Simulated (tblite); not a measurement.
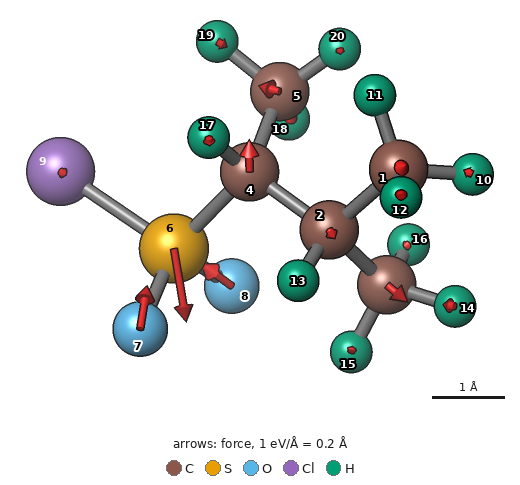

Starting geometry of C₅H₁₁ClO₂S with the computed forces as red arrows. Style: ball-and-stick. Shown at a tilt.

All numbers below come from GFN2-xTB geometry optimisation, gas phase (tblite 0.8.0). 

Q: Is this structure relaxed? If not, where do the atoms go?

A: It isn't relaxed: the largest force vector, on the S atom, is 5.36 eV/Å. The final displacements have little in common with the starting forces (cosine between the two patterns 0.16). The atom that moves furthest after the best rigid fit is an H atom (1.09 Å). Largest moves by element: H 1.09 Å, Cl 0.56 Å, O 0.43 Å, C 0.30 Å, S 0.10 Å. Near-neighbour distances that change, for instance: O–S 1.511 → 1.428 Å, C–S 1.770 → 1.822 Å, C–H 1.134 → 1.087 Å, C–C 1.493 → 1.526 Å. Among the angles between lasting bonds that change: C–S–Cl 110.0° → 100.8°, O–S–O 110.8° → 118.3°, S–C–H 110.0° → 103.3°. Among other motions, groups turn about C–C by about 55°, C–C by about 25°. The energy falls by 1.047 eV in 144 geometry steps. Cost: 1.1 s on 1 thread of Arm Neoverse V2 (shared host).
